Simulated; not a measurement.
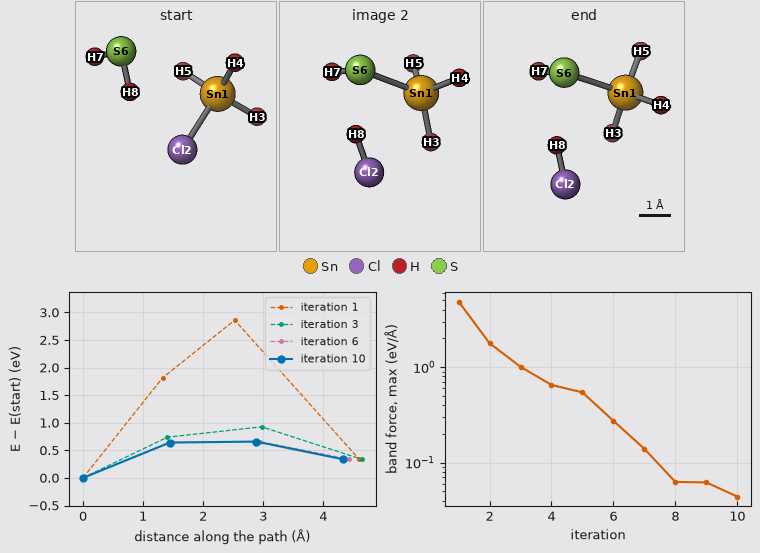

A search for the minimum-energy path of SnH5SCl, made up at the start of SnH3Cl and H2S by the nudged elastic band. Images are numbered from 0 (start) to 3 (end). The plot follows the band through its iterations. A ball-and-stick model, seen at a tilt.

Theory: RKS BHLYP/def2-SVP. Settings: 2 movable images; no climbing image; force threshold 0.05 eV/Å; iteration limit 60; starting path through a guess of the saddle point.

**How did the profile develop, and is the result final?**

The run is converged, with reservations. The band converged in 10 iterations. The largest component of the band force went from 4.9 to 0.044 eV/Å. No image climbed, so unless symmetry puts the highest image on the saddle point, the true maximum along this path can be higher. So few images resolve the path coarsely. The first iteration put the highest image at 2.86 eV. The energy climbs by 0.66 eV to image 2 and then falls by 0.32 eV, so the end point sits at +0.34 eV.

Limits of the set-up: the start holds two separate molecules, 2.8 Å apart at their closest, whose relative position is a soft coordinate and is computed without a dispersion correction.

Timing: the BHLYP/def2-SVP path search behind this (8 atoms in its input) took 55 s of wall time on 2 threads of Arm Neoverse V1, with a peak memory of 0.19 GiB. Command: `dft run input.yaml --threads 2 --pin off --max-ram 3072MiB --backend cpu --events-out ev --progress --plain --runs-dir out`. The host was shared with other jobs. The program was a development build.
